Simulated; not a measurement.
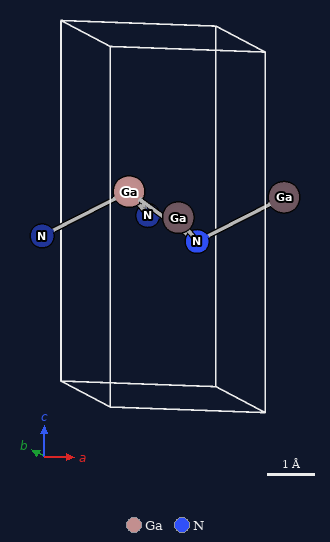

The input geometry (ball-and-stick view of the cell of the calculation, with the vacuum cut short, seen slightly off an axis; neighbours outside the cell are drawn fainter). An atom can appear more than once, as a periodic image. Near neighbours in the periodic cell (some may lie outside the picture): Ga has 3 N at 2.14 Å; N has 3 Ga at 2.14 Å.

## GaN: single-point calculation

GaN (slab, 2 atoms in the cell), computed with DFT PBE+D3(BJ), scalar-relativistic, plane waves, PAW, PAW set soft_1, no spin polarisation.

Figures and captions count atoms from 1; the log counts them from 0 in places.

**Input file**
```yaml
crystal:
  lattice:
    - [3.399, 0.0, 0.0]
    - [-1.6995, 2.9436203475, 0.0]
    - [0.0, 0.0, 28.0]
  atoms:
    - { symbol: Ga, position: [0.3333333333, 0.6666666667, 0.5153035714] }
    - { symbol: "N", position: [0.6666666667, 0.3333333333, 0.4846964286] }
  periodic: [true, true, false]
basis:
  ecutwfc: 420
kpoints:
  mp_grid: { grid: [12, 12, 1] }
hamiltonian:
  xc: pbe
  pseudopotentials: { kind: paw, paw: { folder: soft_1 } }
  dispersion: d3bj
scf:
  occupations: { method: gaussian, width: 0.02 }
output:
  forces: true
  stress: true
  eigenvalues: true
  write_density: true
  write_potential: true
  elf: true
  volumetric_format: npy
```

Launch command:
```bash
dft run input.yaml --threads 1 --pin off --max-ram 3072MiB --backend cpu --events-out ev --progress --plain --runs-dir out
```

**Log**
```
Engine: dft, aarch64-unknown-linux-gnu
Pseudopotentials: kind: paw
Pseudopotential: Ga, paw, valence charge 13, recommended cutoff 420 eV (normal), [file]
Pseudopotential: N, paw, valence charge 5, recommended cutoff 420 eV (normal), [file]
Functional definition: PBE
  parameter kappa = 0.804
  parameter beta = 0.06672455060314922
  exchange = pbe_x(kappa = kappa, mu = beta*pi^2/3)
  correlation = pbe_c(beta = beta)
Crystal: 2 atoms, lattice volume = 280.150 Å³
Basis set: ecut = 420 eV, 5493 PW (Γ), exchange–correlation on 48×48×384 points (8 copies of the dense FFT grid, shifted against one another)
Bands: 13, of which v1, the nominal top of the filled ones, is band 9 counted from 1 (8 counted from 0)
Symmetry: 6 space group operations
Space group: P3m1 (ITA 156), of the structure as read, at distance tolerance 6.5e-5 Å
k-points: 19 of 144 (time reversal used)
Non-local potential: Ga, projectors of the file, l = 0: 2, l = 1: 2, l = 2: 3, l = 3: 1
Non-local potential: N, projectors of the file, l = 0: 2, l = 1: 2, l = 2: 1
PAW form: soft (Blöchl's): semilocal exchange-correlation on the pseudo side does not see the compensation charge
PAW one-centre angular grid: Ga, 590 points (default); XC on 64 Gauss nodes
PAW one-centre angular grid: N, 110 points (default); XC on 64 Gauss nodes
Initial density: superposition of atomic densities (neutral atoms: chi_scale 0, normalization atom)
Initial wavefunctions: pseudopotential atomic-orbital guess
Functional: x = pbe(κ = 0.804, μ = 0.2195149727645171), c = pbe(β = 0.06672455060314922)
SCF iter   1: F=—  HF=-4167.639643 eV  |F-HF|=—  |Δ(HF+E_count)|=         —  Δρ=4.55e-2  dr2=1.34e1  ethr=3.10e-3  ⟨swp⟩=7.6  Hψ=1695  notcnv=0
preconditioner: auto → none  [insulator: Δε(μ)=2.216 eV  Ē_g=15.034 eV  σ=0.020 eV  W_gap=1.00  n_scr=14 (ndim 8)  ℏωp=9.4 eV  f_vac=0.807  D(μ)=0.00/eV (n_scr^D=0)  ε∞_Penn≈1.4]
SCF iter   2: F=—  HF=-4178.545375 eV  |F-HF|=—  |Δ(HF+E_count)|=    1.09e1  Δρ=1.09e-1  dr2=2.45e2  ethr=3.10e-3  ⟨swp⟩=7.4  Hψ=1035  notcnv=0  defer=4  recentre
preconditioner: auto → LDOS  [metal: Δε(μ)=0.008 eV  Ē_g=12.949 eV  σ=0.020 eV  W_gap=0.23  n_scr=14 (ndim 8)  ℏωp=9.4 eV  f_vac=0.823  D(μ)=8.47/eV (n_scr^D=74)  β→1.0]
SCF iter   3: F=—  HF=-4166.041090 eV  |F-HF|=—  |Δ(HF+E_count)|=    1.25e1  Δρ=2.32e-2  dr2=3.97e0  ethr=3.10e-3  ⟨swp⟩=4.2  Hψ=904  notcnv=0  defer=3
SCF iter   4: F=—  HF=-4165.470172 eV  |F-HF|=—  |Δ(HF+E_count)|=   5.71e-1  Δρ=4.14e-3  dr2=8.03e-2  ethr=3.10e-3  ⟨swp⟩=4.4  Hψ=725  notcnv=0
SCF iter   5: F=—  HF=-4165.460155 eV  |F-HF|=—  |Δ(HF+E_count)|=   1.00e-2  Δρ=2.20e-3  dr2=8.44e-2  ethr=4.46e-4  ⟨swp⟩=4.4  Hψ=685  notcnv=0
SCF iter   6: F=—  HF=-4165.452607 eV  |F-HF|=—  |Δ(HF+E_count)|=   7.55e-3  Δρ=8.65e-4  dr2=3.93e-2  ethr=4.46e-4  ⟨swp⟩=3.4  Hψ=548  notcnv=0
SCF iter   7: F=—  HF=-4165.446445 eV  |F-HF|=—  |Δ(HF+E_count)|=   6.16e-3  Δρ=7.51e-4  dr2=2.68e-2  ethr=2.18e-4  ⟨swp⟩=4.0  Hψ=387  notcnv=0
SCF iter   8: F=—  HF=-4165.437893 eV  |F-HF|=—  |Δ(HF+E_count)|=   8.55e-3  Δρ=4.25e-4  dr2=7.12e-3  ethr=1.49e-4  ⟨swp⟩=5.1  Hψ=468  notcnv=0
SCF iter   9: F=—  HF=-4165.436801 eV  |F-HF|=—  |Δ(HF+E_count)|=   1.09e-3  Δρ=2.08e-4  dr2=2.51e-3  ethr=3.95e-5  ⟨swp⟩=3.5  Hψ=500  notcnv=0
SCF iter  10: F=—  HF=-4165.436052 eV  |F-HF|=—  |Δ(HF+E_count)|=   7.49e-4  Δρ=2.47e-5  dr2=2.92e-6  ethr=1.40e-5  ⟨swp⟩=4.9  Hψ=500  notcnv=0
SCF iter  11: F=—  HF=-4165.436021 eV  |F-HF|=—  |Δ(HF+E_count)|=   3.10e-5  Δρ=4.09e-6  dr2=3.68e-8  ethr=5.56e-10  ⟨swp⟩=14.5  Hψ=3072  notcnv=0
iter 12 met the thresholds in force, and the SCF goes on: an eigenvalue changes by 17.63 meV, over its tolerance of 10.00 meV (output.eigenvalues, Limitations)
SCF iter  12: F=-4165.436021 eV  HF=-4165.436021 eV  |F-HF|=1.73e-8  |Δ(HF+E_count)|=   1.79e-7  Δρ=1.06e-6  dr2=4.73e-9  ethr=2.05e-10  ⟨swp⟩=11.9  Hψ=2046  notcnv=0
SCF iter  13: F=-4165.436021 eV  HF=-4165.436021 eV  |F-HF|=1.83e-10  |Δ(HF+E_count)|=   2.04e-8  Δρ=2.44e-7  dr2=3.14e-10  ethr=2.63e-11  ⟨swp⟩=11.2  Hψ=1867  notcnv=0
SCF 1 converged in 13 iterations: F = -4165.436021 eV  dr2 = 3.14e-10
  greatest PAW one-centre occupation: 0.995 electrons in one spin orbital (limit 2), on the Ga atom at site 0 (counted from 0), in its partial waves of l = 2
```

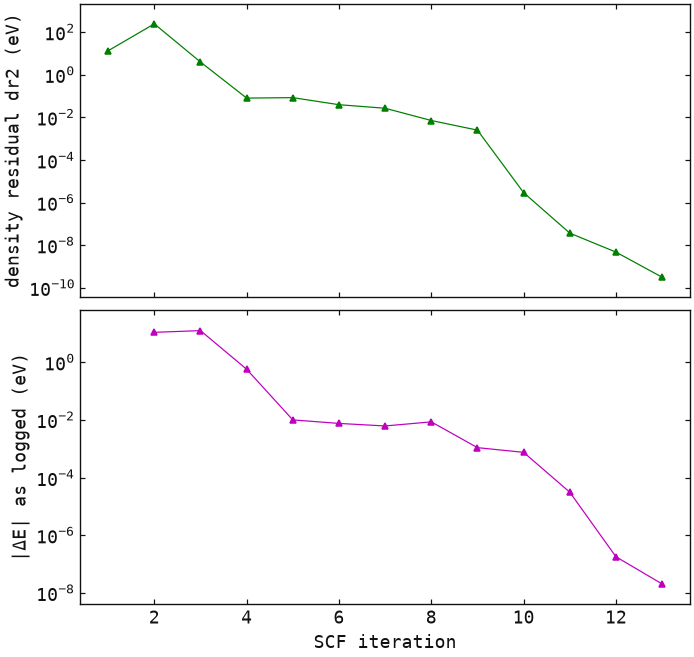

Convergence of the self-consistent field: density residual dr2 and size of the energy change against the SCF iteration. The residual comes down, with one marked jump up, by a factor of about 20, at step 2.

```
SCF converged after 13 iterations
an eigenvalue changed by more than its tolerance at an iteration that met the thresholds in force, so the SCF went on 1 time: the last check found none over its tolerance
Free energy (F): -4165.436021 eV
Harris-Foulkes:  -4165.436021 eV  (|F-HF|=1.83e-10)
Internal energy: -4165.436021 eV  (E = F + TS)
E sigma→0 (E₀):  -4165.436021 eV
Fermi energy:    -4.880965 eV
--- Per-component energies (eV) ---
  E_band       = -271.142589
  E_kinetic    = 227.691694
  E_local      = -20134.701396  (includes V_loc(G=0)·N_el)
  E_nonlocal   = -57.498000
  E_hartree    = 10121.515609
  E_xc         = -118.151608
  E_vxc        = -124.971575  (∫ρ·V_xc dr)
  E_paw        = -2117.716897  (= ΣΔE_a)
  E_vpaw       = -424.694811  (= ΣTr[D̂ρ^β])
  E_aug_tail   = 0.000545  (compensation charges beyond the density's cutoff)
  E_ewald      = 7913.579176
  E_disp       = -0.155144  (pairwise vdW)
  E_smearing   = -0.000000  (= −TS)
  E_closure    = 0.000000  (closes the sum)
  Σ components = -4165.436021   (vs F -4165.436021, Δ=0.00e0)
--- Forces (eV/Å), atoms counted from 1 ---
  atom   1  Ga    -0.00000000     0.00000000    -4.12283747
  atom   2  N      0.00000000     0.00000000     4.12283063
  max |Σ_I F_I| component: 6.83e-6 eV/Å
--- 2D stress c σ (N/m, compression-positive) ---
       -6.786893       0.000000       0.000000
        0.000000      -6.786893       0.000000
        0.000000       0.000000       0.000000
  P = ½ c Tr σ = -6.7869 N/m
--- Band table (eV; the first three rows and the last of 19) ---
  k-point 0: bands = ["-19.3995", "-19.1031", "-19.1031", "-19.0146", "-19.0146", "-18.2521", "-9.2237", "-5.2995", "-5.2995", "-4.4628", "-2.2277 (-2.2283°)", "-1.3485", "-0.5663"]
  k-point 1: bands = ["-19.4014", "-19.1149", "-19.1029", "-19.0192", "-19.0092", "-18.1736", "-9.1807", "-5.6999", "-5.3735", "-4.3304", "-2.0058 (-2.0070°)", "-1.1942", "-0.4042"]
  k-point 2: bands = ["-19.4130", "-19.1354", "-19.1031", "-19.0285", "-18.9933", "-17.9587", "-9.1034", "-6.4135", "-5.5682", "-4.1433", "-1.5266 (-1.5296°)", "-0.7718", "0.0407"]
  k-point 18: bands = ["-19.4983", "-19.1327", "-19.1211", "-19.0381", "-18.9548", "-16.7151", "-9.8484", "-7.9681", "-6.0065", "-3.6911", "-0.4949", "0.8093", "2.7603"]
  ° read free of the cell's end (the report's vacuum.weakly_bound_levels)
```

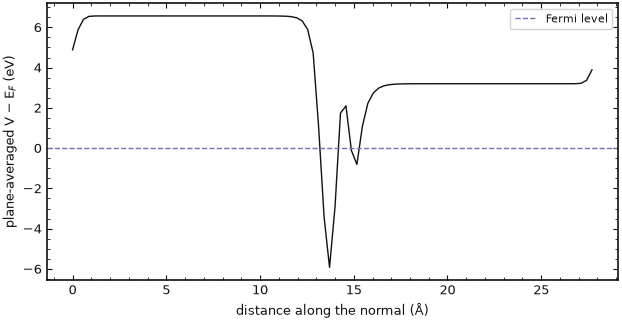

Plane average of the electrostatic potential energy of an electron across the cell, from the Fermi level. The vacuum level lies 3.20 eV above the Fermi level on the upper side and 6.56 eV on the lower.

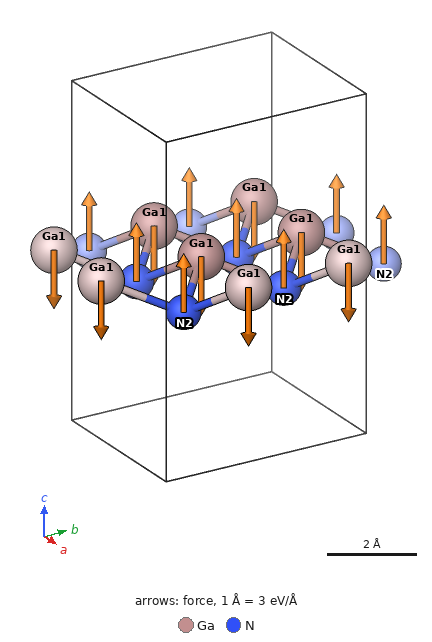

Forces on the atoms as orange arrows (ball-and-stick view of the 2 × 2 repeat of the cell, with the vacuum cut short, seen slightly off an axis; neighbours outside the cell are drawn fainter; atoms are numbered from 1 in the order of the input). The largest act on Ga1 (4.12 eV/Å); N2 (4.12 eV/Å). The geometry is not a stationary point of this energy.

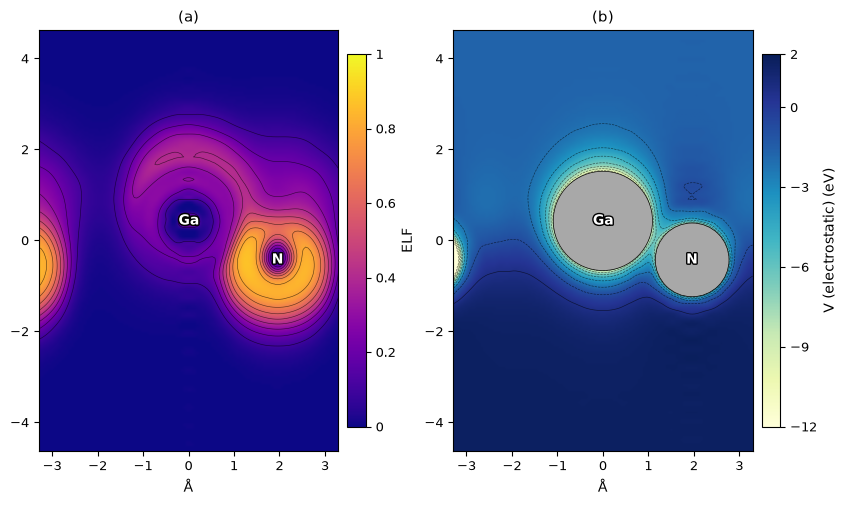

(a) electron localisation function; (b) electrostatic potential (local pseudopotential plus Hartree) felt by an electron on the (110) plane of the calculation cell, a cut from vacuum to vacuum. Grey discs, where drawn, cover atomic cores. Atoms in the plane: Ga and N. Ga–N (2.14 Å): the ELF is about 0.45 at the midpoint. Core electrons are frozen (PAW), so the fields are smoothed inside the atomic spheres.

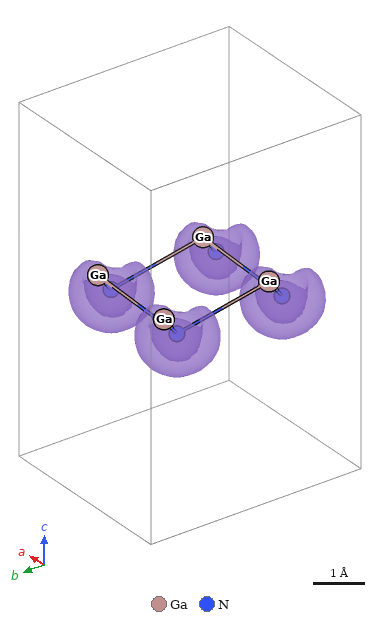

Isosurface of the electron localisation function at 0.8 (purple), seen at an oblique angle. Core shells and regions of very low density are left out. Sticks mark near contacts. Along the contacts the grid gives the following. Ga–N (2.14 Å): the ELF is about 0.45 at the midpoint.

**Summary**

```json
{"quantity": "outcome", "value": "converged"}
{"quantity": "electrons treated", "value": "18"}
{"quantity": "free energy", "value": "−4165.4360 eV"}
{"quantity": "work function, top face", "value": "3.20 eV"}
{"quantity": "work function, bottom face", "value": "6.56 eV"}
{"quantity": "Fermi energy", "value": "−4.881 eV"}
{"quantity": "gap on the k-point mesh", "value": "0.84 eV"}
{"quantity": "work function (upper face)", "value": "3.20 eV"}
{"quantity": "largest force (length of the vector)", "value": "4.123 eV/Å"}
{"quantity": "hardware", "value": "1 thread of Arm Neoverse V2, 24 GiB of memory available, shared host"}
{"quantity": "wall time", "value": "12 s"}
{"quantity": "peak memory", "value": "0.42 GiB"}
```
